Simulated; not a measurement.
# A hypothetical structure for Sc2TiSiPb

This structure for Sc2TiSiPb is made up. Its elements were placed in a known structure type with a cell scaled to their sizes. What cell does the guess relax to, and how far off was it?

Method: DFT, r2SCAN, plane-wave PAW, files of the set soft_1, scalar-relativistic, no spin, cell and ions relaxed at zero pressure; PAW set soft_1.

## Step 1: The starting structure

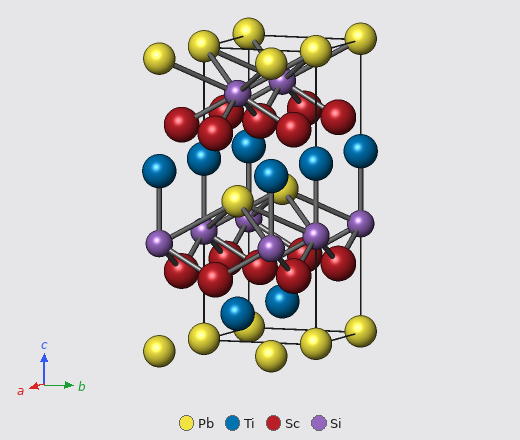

The cell as given, slightly off an axis (lead yellow, titanium blue, scandium red, silicon purple). 2×1×1 cells are drawn. This picture shows the conventional cell, with its axes. Bonds to atoms that aren't drawn are left out. Some periodic images of atoms are drawn too.

## Step 2: Relaxing cell and atoms

The guess takes its coordinates from another compound and its volume from a rule, so the cell and any free coordinates are relaxed together.

Contents of input.yaml:

```yaml
crystal:
  lattice:
    - [-2.234, 2.234, 5.4555]
    - [2.234, -2.234, 5.4555]
    - [2.234, 2.234, -5.4555]
  atoms:
    - { symbol: Pb, position: [0.0036, 0.0036, 0.0] }
    - { symbol: Ti, position: [0.6191, 0.6191, 0.0] }
    - { symbol: Sc, position: [0.2566, 0.7566, 0.5] }
    - { symbol: Sc, position: [0.7566, 0.2566, 0.5] }
    - { symbol: Si, position: [0.3717, 0.3717, 0.0] }
kpoints:
  mp_grid: { grid: [8, 8, 8] }
scf:
  occupations: { method: fermi_dirac, width: 0.05 }
hamiltonian:
  xc: r2scan
  pseudopotentials: { kind: paw, paw: { folder: soft_1 } }
relax:
  f_tol: 0.015
  max_steps: 70
  cell: {}
output:
  forces: true
  stress: true
```

The run is started by

```console
dft run input.yaml --threads 4 --pin off --max-ram 8192MiB --backend cpu --events-out ev --progress --plain --runs-dir out
```

Numbers of over 12 decimals in the logs are rounded to 6 here.

Output:

```text
Engine: dft, aarch64-unknown-linux-gnu
Pseudopotentials: kind: paw
Pseudopotential: Pb, paw, valence charge 14, recommended cutoff 500 eV (meta_gga), soft_1/Pb.paw
Pseudopotential: Ti, paw, valence charge 12, recommended cutoff 500 eV (meta_gga), soft_1/Ti.paw
Pseudopotential: Sc, paw, valence charge 11, recommended cutoff 500 eV (meta_gga), soft_1/Sc.paw
Pseudopotential: Si, paw, valence charge 4, recommended cutoff 500 eV (meta_gga), soft_1/Si.paw
Functional definition: r2SCAN
  parameter k0 = 0.174
  parameter k1 = 0.065
  parameter a1 = 4.9479
  exchange = r2scan_x(k0 = k0, k1 = k1, a1 = a1)
  correlation = r2scan_c
Crystal: 5 atoms, lattice volume = 108.908 Å³
Basis set: ecut = 500 eV, 2751 PW (Γ), exchange–correlation on 192×192×192 points (64 copies of the dense FFT grid, shifted against one another)
Bands: 32, of which v1, the nominal top of the filled ones, is band 26 counted from 1 (25 counted from 0)
Symmetry: 8 space group operations
Space group: I4mm (ITA 107), of the structure as read, at distance tolerance 4.8e-5 Å
k-points: 59 of 512 (time reversal used)
Non-local potential: Pb, projectors of the file, l = 0: 2, l = 1: 2, l = 2: 2, l = 3: 1
Non-local potential: Ti, projectors of the file, l = 0: 3, l = 1: 2, l = 2: 3, l = 3: 1
Non-local potential: Sc, projectors of the file, l = 0: 3, l = 1: 2, l = 2: 3, l = 3: 1
Non-local potential: Si, projectors of the file, l = 0: 2, l = 1: 2, l = 2: 1
PAW form: soft (Blöchl's): semilocal exchange-correlation on the pseudo side does not see the compensation charge
PAW frozen core: Pb, regenerated for the run's functional (the file was generated under x = pbe(κ = 0.804, μ = 0.219515), c = pbe(β = 0.066725))
PAW frozen core: Ti, regenerated for the run's functional (the file was generated under x = pbe(κ = 0.804, μ = 0.219515), c = pbe(β = 0.066725))
PAW frozen core: Sc, regenerated for the run's functional (the file was generated under x = pbe(κ = 0.804, μ = 0.219515), c = pbe(β = 0.066725))
PAW frozen core: Si, regenerated for the run's functional (the file was generated under x = pbe(κ = 0.804, μ = 0.219515), c = pbe(β = 0.066725))
PAW one-centre angular grid: Pb, 590 points (default); XC on 160 Gauss nodes
PAW one-centre angular grid: Ti, 590 points (default); XC on 160 Gauss nodes
PAW one-centre angular grid: Sc, 590 points (default); XC on 224 Gauss nodes
PAW one-centre angular grid: Si, 302 points (default); XC on 160 Gauss nodes
Initial density: superposition of atomic densities (chi_scale 0.1, normalization cell, long waves kept (reshape's long-wave potential 0.01 eV rms))
Initial wavefunctions: pseudopotential atomic-orbital guess
Functional: x = r2scan, c = r2scan; τ floored in thin density (d = 2e-4 eV/Å³)
SCF iter   1: F=—  HF=-19351.631047 eV  |F-HF|=—  |Δ(HF+E_count)|=         —  Δρ=7.97e-2  dr2=3.10e1  dr2_τ=3.03e-1  ethr=3.10e-3  ⟨swp⟩=5.8  Hψ=8159  notcnv=0
preconditioner: auto → Kerker (q_TF=auto, 2.412 Å⁻¹)  [metal: Δε(μ)=0.001 eV  Ē_g=6.821 eV  σ=0.050 eV  W_gap=0.01  n_scr=32 (ndim 8)  ℏωp=18.8 eV  f_vac=0.000  D(μ)=6.06/eV (n_scr^D=52)]
SCF iter   2: F=—  HF=-19346.890028 eV  |F-HF|=—  |Δ(HF+E_count)|=    4.74e0  Δρ=3.96e-2  dr2=7.99e0  dr2_τ=8.63e-2  ethr=3.10e-3  ⟨swp⟩=4.8  Hψ=4964  notcnv=0  defer=2
SCF iter   3: F=—  HF=-19345.757257 eV  |F-HF|=—  |Δ(HF+E_count)|=    1.13e0  Δρ=3.75e-2  dr2=3.57e0  dr2_τ=1.33e-1  ethr=3.10e-3  ⟨swp⟩=4.0  Hψ=3962  notcnv=0
SCF iter   4: F=—  HF=-19345.586055 eV  |F-HF|=—  |Δ(HF+E_count)|=   1.71e-1  Δρ=3.38e-2  dr2=2.57e0  dr2_τ=1.04e-1  ethr=3.10e-3  ⟨swp⟩=4.0  Hψ=4467  notcnv=0  defer=1
SCF iter   5: F=—  HF=-19345.401624 eV  |F-HF|=—  |Δ(HF+E_count)|=   1.84e-1  Δρ=7.73e-3  dr2=1.28e-1  dr2_τ=6.51e-4  ethr=3.10e-3  ⟨swp⟩=2.9  Hψ=2694  notcnv=0  defer=1
SCF iter   6: F=—  HF=-19345.412086 eV  |F-HF|=—  |Δ(HF+E_count)|=   1.05e-2  Δρ=6.14e-3  dr2=8.42e-2  dr2_τ=1.59e-3  ethr=2.46e-4  ⟨swp⟩=3.0  Hψ=2852  notcnv=0
SCF iter   7: F=—  HF=-19345.409151 eV  |F-HF|=—  |Δ(HF+E_count)|=   2.94e-3  Δρ=1.76e-3  dr2=6.95e-3  dr2_τ=7.79e-5  ethr=1.62e-4  ⟨swp⟩=2.0  Hψ=2277  notcnv=0
SCF iter   8: F=—  HF=-19345.409311 eV  |F-HF|=—  |Δ(HF+E_count)|=   1.60e-4  Δρ=8.21e-4  dr2=1.43e-3  dr2_τ=4.59e-5  ethr=1.34e-5  ⟨swp⟩=2.0  Hψ=2377  notcnv=0
SCF iter   9: F=—  HF=-19345.409239 eV  |F-HF|=—  |Δ(HF+E_count)|=   7.22e-5  Δρ=1.83e-4  dr2=6.24e-5  dr2_τ=2.25e-7  ethr=2.75e-6  ⟨swp⟩=2.0  Hψ=2010  notcnv=0
SCF iter  10: F=—  HF=-19345.409153 eV  |F-HF|=—  |Δ(HF+E_count)|=   8.57e-5  Δρ=4.92e-5  dr2=5.25e-6  dr2_τ=7.76e-8  ethr=1.20e-7  ⟨swp⟩=2.0  Hψ=2125  notcnv=0
SCF iter  11: F=-19345.409153 eV  HF=-19345.409153 eV  |F-HF|=2.09e-8  |Δ(HF+E_count)|=   7.01e-8  Δρ=7.38e-6  dr2=9.16e-8  dr2_τ=2.28e-9  ethr=1.92e-10  ⟨swp⟩=4.1  Hψ=7847  notcnv=0
SCF 1 converged in 11 iterations: F = -19345.409153 eV  dr2 = 9.16e-8
  greatest PAW one-centre occupation: 1.000 electrons in one spin orbital (limit 2), on the Ti atom at site 1 (counted from 0), in its partial waves of l = 0
relax step   1: F+E_penalty+E_count = -19345.40915284 eV  Δ(F+E_penalty+E_count) = +0.000e0 eV  max|allowed force component| = 3.638e0 eV/Å  Δτ_max = 0.0000 Å  P = +6.613 GPa  Ω = 108.908 Å³  (11 SCF iters, dr2 threshold 1.00e-7 eV, accepted)
Crystal: 5 atoms, lattice volume = 112.346 Å³
Basis set: ecut = 500 eV, 2871 PW (Γ), exchange–correlation on 192×192×192 points (64 copies of the dense FFT grid, shifted against one another)
Initial density: handed on by an earlier stage of this run
Initial wavefunctions: those handed on with the density
SCF iter   1: F=—  HF=-19346.164949 eV  |F-HF|=—  |Δ(HF+E_count)|=         —  Δρ=2.21e-2  dr2=1.94e0  dr2_τ=1.75e0  ethr=3.10e-3  ⟨swp⟩=9.2  Hψ=8630  notcnv=0
preconditioner: auto → Kerker (q_TF=auto, 2.400 Å⁻¹)  [metal: Δε(μ)=0.014 eV  Ē_g=9.487 eV  σ=0.050 eV  W_gap=0.07  n_scr=32 (ndim 8)  ℏωp=18.5 eV  f_vac=0.000  D(μ)=6.13/eV (n_scr^D=52)]
SCF iter   2: F=—  HF=-19346.397833 eV  |F-HF|=—  |Δ(HF+E_count)|=   2.33e-1  Δρ=1.71e-2  dr2=5.55e-1  dr2_τ=3.22e-2  ethr=3.10e-3  ⟨swp⟩=2.9  Hψ=3265  notcnv=0
SCF iter   3: F=—  HF=-19346.388194 eV  |F-HF|=—  |Δ(HF+E_count)|=   9.64e-3  Δρ=1.38e-2  dr2=5.33e-1  dr2_τ=1.94e-2  ethr=1.07e-3  ⟨swp⟩=3.1  Hψ=2817  notcnv=0
SCF iter   4: F=—  HF=-19346.350470 eV  |F-HF|=—  |Δ(HF+E_count)|=   3.77e-2  Δρ=3.52e-3  dr2=1.99e-2  dr2_τ=6.50e-4  ethr=1.03e-3  ⟨swp⟩=2.2  Hψ=2518  notcnv=0
SCF iter   5: F=—  HF=-19346.349434 eV  |F-HF|=—  |Δ(HF+E_count)|=   1.04e-3  Δρ=1.63e-3  dr2=5.93e-3  dr2_τ=1.73e-4  ethr=3.82e-5  ⟨swp⟩=2.1  Hψ=2822  notcnv=0
[...]
relax step   5: F+E_penalty+E_count = -19347.09689887 eV  Δ(F+E_penalty+E_count) = -1.390e-1 eV  max|allowed force component| = 3.943e-1 eV/Å  Δτ_max = 0.1935 Å  P = -0.304 GPa  Ω = 123.053 Å³  energy of the carried Pulay correction = -3.529e-3 eV  (10 SCF iters, dr2 threshold 5.00e-7 eV, accepted)
relax step   6: F+E_penalty+E_count = -19347.16241426 eV  Δ(F+E_penalty+E_count) = -6.552e-2 eV  max|allowed force component| = 2.451e-1 eV/Å  Δτ_max = 0.1936 Å  P = +0.990 GPa  Ω = 122.242 Å³  energy of the carried Pulay correction = -3.338e-3 eV  (10 SCF iters, dr2 threshold 5.00e-7 eV, accepted)
relax step   7: F+E_penalty+E_count = -19347.18752338 eV  Δ(F+E_penalty+E_count) = -2.511e-2 eV  max|allowed force component| = 1.007e-1 eV/Å  Δτ_max = 0.0266 Å  P = -0.458 GPa  Ω = 124.591 Å³  energy of the carried Pulay correction = -3.887e-3 eV  (8 SCF iters, dr2 threshold 5.00e-7 eV, accepted)
relax step   8: F+E_penalty+E_count = -19347.21469889 eV  Δ(F+E_penalty+E_count) = -2.718e-2 eV  max|allowed force component| = 1.403e-1 eV/Å  Δτ_max = 0.0494 Å  P = -0.777 GPa  Ω = 124.249 Å³  energy of the carried Pulay correction = -3.808e-3 eV  (9 SCF iters, dr2 threshold 5.00e-7 eV, accepted)
relax step   9: F+E_penalty+E_count = -19347.22380083 eV  Δ(F+E_penalty+E_count) = -9.102e-3 eV  max|allowed force component| = 1.886e-1 eV/Å  Δτ_max = 0.0464 Å  P = -0.363 GPa  Ω = 122.308 Å³  energy of the carried Pulay correction = -3.354e-3 eV  (9 SCF iters, dr2 threshold 5.00e-7 eV, accepted)
relax step  10: F+E_penalty+E_count = -19347.23088905 eV  Δ(F+E_penalty+E_count) = -7.088e-3 eV  max|allowed force component| = 8.922e-2 eV/Å  Δτ_max = 0.0317 Å  P = +0.194 GPa  Ω = 121.938 Å³  energy of the carried Pulay correction = -3.266e-3 eV  (8 SCF iters, dr2 threshold 5.00e-7 eV, accepted)
relax step  11: F+E_penalty+E_count = -19347.23128656 eV  Δ(F+E_penalty+E_count) = -3.975e-4 eV  max|allowed force component| = 1.281e-2 eV/Å  Δτ_max = 0.0050 Å  P = -0.042 GPa  Ω = 122.343 Å³  energy of the carried Pulay correction = -3.362e-3 eV  (6 SCF iters, dr2 threshold 4.98e-7 eV, accepted)
relax step  12: F+E_penalty+E_count = -19347.23137323 eV  Δ(F+E_penalty+E_count) = -8.667e-5 eV  max|allowed force component| = 5.632e-3 eV/Å  Δτ_max = 0.0031 Å  P = +0.008 GPa  Ω = 122.222 Å³  energy of the carried Pulay correction = -3.333e-3 eV  (8 SCF iters, dr2 threshold 6.26e-9 eV, accepted)
Basis set: ecut = 500 eV, 3079 PW (Γ), exchange–correlation on 216×216×216 points (64 copies of the dense FFT grid, shifted against one another)
Initial wavefunctions: pseudopotential atomic-orbital guess (no wavefunctions were taken with the density)
iter 1 solved again at ethr=5.06e-7 eV; its pass at ethr=3.10e-3 eV (dr2=2.63e-4 eV) is discarded
SCF iter   1: F=—  HF=-19347.235512 eV  |F-HF|=—  |Δ(HF+E_count)|=         —  Δρ=3.03e-4  dr2=1.28e-5  dr2_τ=8.17e-5  ethr=5.06e-7  ⟨swp⟩=3.0  Hψ=12579  notcnv=0
preconditioner: auto → Kerker (q_TF=auto, 2.366 Å⁻¹)  [metal: Δε(μ)=0.009 eV  Ē_g=9.030 eV  σ=0.050 eV  W_gap=0.04  n_scr=32 (ndim 8)  ℏωp=17.8 eV  f_vac=0.000  D(μ)=4.00/eV (n_scr^D=32)]
SCF iter   2: F=—  HF=-19347.235654 eV  |F-HF|=—  |Δ(HF+E_count)|=   1.42e-4  Δρ=1.62e-4  dr2=4.92e-6  dr2_τ=5.71e-6  ethr=2.46e-8  ⟨swp⟩=2.0  Hψ=3139  notcnv=0
SCF iter   3: F=—  HF=-19347.235759 eV  |F-HF|=—  |Δ(HF+E_count)|=   1.05e-4  Δρ=8.91e-5  dr2=2.11e-5  dr2_τ=6.91e-7  ethr=9.45e-9  ⟨swp⟩=2.0  Hψ=3509  notcnv=0  recentre
SCF iter   4: F=—  HF=-19347.235758 eV  |F-HF|=—  |Δ(HF+E_count)|=   1.19e-6  Δρ=1.59e-5  dr2=9.79e-8  dr2_τ=4.51e-8  ethr=9.45e-9  ⟨swp⟩=2.0  Hψ=2281  notcnv=0
SCF iter   5: F=—  HF=-19347.235758 eV  |F-HF|=—  |Δ(HF+E_count)|=   2.13e-7  Δρ=5.09e-6  dr2=6.64e-8  dr2_τ=2.15e-9  ethr=1.88e-10  ⟨swp⟩=2.0  Hψ=3440  notcnv=0
SCF iter   6: F=—  HF=-19347.235758 eV  |F-HF|=—  |Δ(HF+E_count)|=   4.02e-9  Δρ=1.04e-6  dr2=3.95e-9  dr2_τ=8.22e-11  ethr=1.28e-10  ⟨swp⟩=1.6  Hψ=1944  notcnv=0
SCF iter   7: F=—  HF=-19347.235758 eV  |F-HF|=—  |Δ(HF+E_count)|=  8.37e-11  Δρ=3.27e-7  dr2=1.90e-10  dr2_τ=6.72e-12  ethr=7.60e-12  ⟨swp⟩=2.0  Hψ=2248  notcnv=0
SCF iter   8: F=—  HF=-19347.235758 eV  |F-HF|=—  |Δ(HF+E_count)|=  5.82e-11  Δρ=1.51e-7  dr2=7.85e-11  dr2_τ=2.05e-12  ethr=1.00e-12  ⟨swp⟩=5.0  Hψ=6493  notcnv=0
SCF iter   9: F=-19347.235758 eV  HF=-19347.235758 eV  |F-HF|=7.28e-12  |Δ(HF+E_count)|=  1.09e-11  Δρ=4.38e-8  dr2=7.52e-12  dr2_τ=8.83e-14  ethr=1.00e-12  ⟨swp⟩=4.0  Hψ=5780  notcnv=0
SCF 13 converged in 9 iterations: F = -19347.235758 eV  dr2 = 7.52e-12
relax step  13: F+E_penalty+E_count = -19347.23575831 eV  Δ(F+E_penalty+E_count) = -4.385e-3 eV  max|allowed force component| = 5.351e-3 eV/Å  Δτ_max = 0.0000 Å  P = +0.014 GPa  Ω = 122.222 Å³  stress off target by 2.84e-2 GPa  SCF on the basis re-selected at this cell (its energy is not comparable with the rows above)  (9 SCF iters)
basis re-selected at this cell: Δ(F+E_penalty+E_count) = -4.385e-3 eV, ΔP = +0.005 GPa vs the last step (what re-selecting the basis moved, of the pressure what is left beyond the Pulay correction that the steps carried, after the strain that the cell walked since its last selection, with what the two solves' SCF thresholds leave and, on support functions, any second-order correction that the steps lacked; it is no measure of the basis error at this ecutwfc). The dense FFT grid was sized anew with the basis: this SCF ran on 54×54×54 points, the steps before it on 48×48×48, so part of this shift can come from that change (see relax.cell in the input reference). [rest of the remark cut]
SCF converged after 9 iterations
Free energy (F): -19347.235758 eV
Harris-Foulkes:  -19347.235758 eV  (|F-HF|=7.28e-12)
Internal energy: -19347.200793 eV  (E = F + TS)
E sigma→0 (E₀):  -19347.218276 eV
Entropy (-TS):   -0.034965 eV (-6.993 meV/atom)
Fermi energy:    9.065436 eV
--- Per-component energies (eV) ---
  E_band       = -643.946610
  E_kinetic    = 1026.856445
  E_local      = -4287.944678  (includes V_loc(G=0)·N_el)
  E_nonlocal   = 674.881523
  E_hartree    = 1658.572821
  E_xc         = -517.554492
  E_vxc        = -586.527418  (∫ρ·V_xc dr)
  E_paw        = -13993.168057  (= ΣΔE_a)
  E_vpaw       = -826.444180  (= ΣTr[D̂ρ^β])
  E_aug_tail   = 0.000027  (compensation charges beyond the density's cutoff)
  E_vtau       = 38.085978  (kinetic-family band-sum trace: ∫τ·v_τ [+ j·A + Jᵃ·Aᵃ] dr)
  E_ewald      = -3909.002810
  E_core_change = 0.158430  (= ΣΔE_core)
  E_smearing   = -0.034965  (= −TS)
  E_closure    = 0.000000  (closes the sum)
  Σ components = -19347.235758   (vs F -19347.235758, Δ=0.00e0)
--- Forces (eV/Å), atoms counted from 1 ---
  atom   1  Pb     0.00000000     0.00000000    -0.00020702
  atom   2  Ti    -0.00000000     0.00000000     0.00535136
  atom   3  Sc     0.00000000     0.00000000    -0.00056931
  atom   4  Sc    -0.00000000    -0.00000000    -0.00056931
  atom   5  Si    -0.00000000     0.00000000    -0.00400255
  max |Σ_I F_I| component: 3.17e-6 eV/Å
--- Stress (GPa, compression-positive) ---
        0.006544       0.000000       0.000000
        0.000000       0.006544      -0.000000
        0.000000      -0.000000       0.028374
  P = ⅓ Tr σ = 0.0138 GPa (0.138 kbar)
--- Relaxed structure (12 steps of the walk, 12 accepted, 1 SCFs on fresh bases) ---
  F+E_penalty+E_count = -19347.23575831 eV   max|allowed force component| = 5.351e-3 eV/Å   (the final SCF, on the basis selected at the relaxed cell)
  cell:  # Å, volume = 122.2223 Å³
    - [-2.192842, 2.192842, 6.354417]
    - [2.192842, -2.192842, 6.354417]
    - [2.192842, 2.192842, -6.354417]
  atoms:
    - { symbol: Pb, position: [0.064484, 0.064484, 0] }
    - { symbol: Ti, position: [0.566670, 0.566670, 0] }
    - { symbol: Sc, position: [0.251910, 0.751910, 0.500000] }
    - { symbol: Sc, position: [0.751910, 0.251910, 0.500000] }
    - { symbol: Si, position: [0.372627, 0.372627, 0] }
```

Wall time 2.7 min (4 threads of Arm Neoverse V1, shared host); peak memory 1.2 GiB.

Relaxation path:

```
step  energy less that of the first step (eV)  largest force component (eV/Å)  pressure (GPa)  volume (Å³)
   1                                   0.0000                          3.6379            6.61       108.91
   2                                  -0.9405                          1.9312            3.59       112.35
   3                                  -1.2859                          1.5024            1.94       116.39
   4                                  -1.5488                          0.5763           -1.14       123.82
   5                                  -1.6877                          0.3943           -0.30       123.05
   6                                  -1.7533                          0.2451            0.99       122.24
   7                                  -1.7784                          0.1007           -0.46       124.59
   8                                  -1.8055                          0.1403           -0.78       124.25
   9                                  -1.8146                          0.1886           -0.36       122.31
  10                                  -1.8217                          0.0892            0.19       121.94
  11                                  -1.8221                          0.0128           -0.04       122.34
  12                                  -1.8222                          0.0056            0.01       122.22
 13*                                  -1.8266                          0.0054            0.01       122.22
```

Relaxation steps marked * repeat the geometry before them on a plane-wave basis chosen anew for their cell, so energy and pressure can jump there.

Forces are held to the 8 operations that the run works with; a distortion that breaks them can't arise in this run.

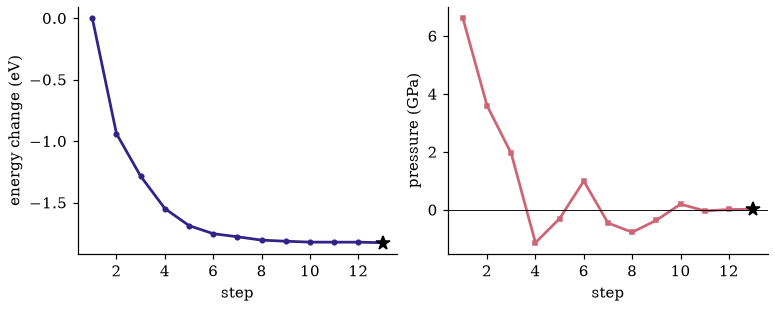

Energy and pressure along the relaxation. Stars mark steps on a basis chosen anew.

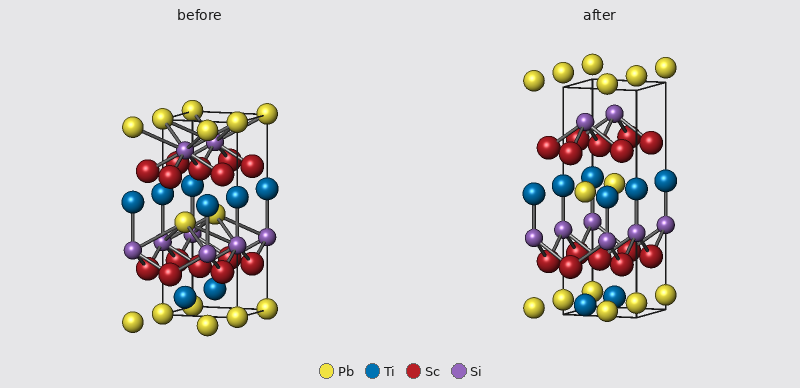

Before and after, at one scale. Bonds to atoms that aren't drawn are left out.

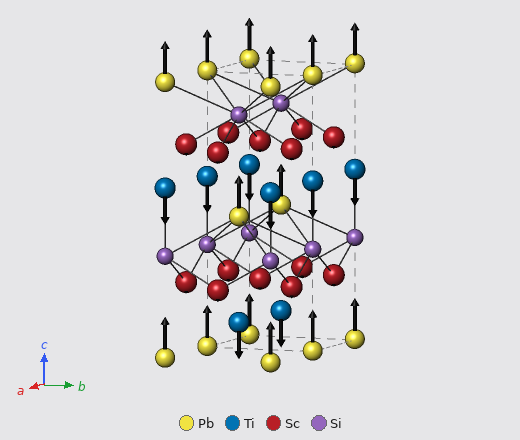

Displacements in the relaxation, exaggerated, measured against the changing cell; the longest in the cell stands for 0.77 Å. Bonds to atoms that aren't drawn are left out. 2×1×1 conventional cells are drawn. Some periodic images of atoms are drawn too.

```
     cell as run  before   after   change
           a (Å)   6.304   7.071  +12.2 %
           b (Å)   6.304   7.071  +12.2 %
           c (Å)   6.304   7.071  +12.2 %
           α (°)  138.49  143.87   +3.9 %
           β (°)  138.49  143.87   +3.9 %
           γ (°)   60.15   52.03  -13.5 %
volume (Å³/atom)   21.78   24.44  +12.2 %
```

The atoms that moved most (Å, as changes of fractional coordinates times the final cell):

```
atom     dx     dy      dz  length
 Pb1  0.000  0.000   0.774   0.774
 Ti2  0.000  0.000  -0.666   0.666
 Sc3  0.000  0.000  -0.060   0.060
 Sc4  0.000  0.000  -0.060   0.060
 Si5  0.000  0.000   0.012   0.012
```

Final coordinates:

```
Pb Ti Sc Si
1.0
    -2.19284    2.19284    6.35442
     2.19284   -2.19284    6.35442
     2.19284    2.19284   -6.35442
Pb Ti Sc Si
1 1 2 1
Direct
  0.06448 0.06448 0.00000
  0.56667 0.56667 0.00000
  0.25191 0.75191 0.50000
  0.75191 0.25191 0.50000
  0.37263 0.37263 0.00000
```

Numbers from this step:

```yaml
free_energy: -19347.2358 eV
energy_at_zero_smearing: -19347.2183 eV
smearing_term_ts: 0.03497 eV
fermi_energy: 9.065 eV
electrons: 52
symmetry_operations: 8
pressure: 0.01382 GPa
```

The shortest distance of each pair, which need not be the same contact before and after:

```
 pair  guess (Å)  relaxed (Å)
Si–Ti      2.699        2.466
Sc–Si      2.563        2.676
Sc–Sc      3.159        3.101
Pb–Ti      3.401        3.101
Sc–Ti      2.691        3.217
```

The relaxation ends with a largest force component of 0.0054 eV/Å and a pressure of 0.01 GPa.

## Step 3: Results

```
space group, relaxed : I4mm
conventional cell    : a = 4.386, b = 4.386, c = 12.709 Å; α = 90.0°, β = 90.0°, γ = 90.0°
volume per atom      : 24.44 Å³ (guess 21.78)
```

What this shows: Sc2TiSiPb relaxes to I4mm with a = 4.386, b = 4.386 and c = 12.709 Å. The guessed volume was 11 % too small. The space group I4mm was held in the relaxation, so the end point is a stationary structure within it and may be a saddle against distortions or other arrangements. Mesh and cutoff weren't tested. A vector of the cell changed its length by 12 %, more than the volume shows. Spin-orbit coupling is left out, which can matter for elements this heavy. No dispersion term is used, so weakly bound directions may come out too long. The runs have no spin, and magnetism wasn't tested. Nothing here tests whether the compound is stable against decomposition.

[Logs are printed without paths, hosts, clocks, repeated set-up lines and the standing remarks that a program may print on its own settings, such as how far it seeks lower states.]

[Hosts, paths, dates, database ids (printed as entryN), source tags and the programs' standing remarks are cut or masked in the printed files.]
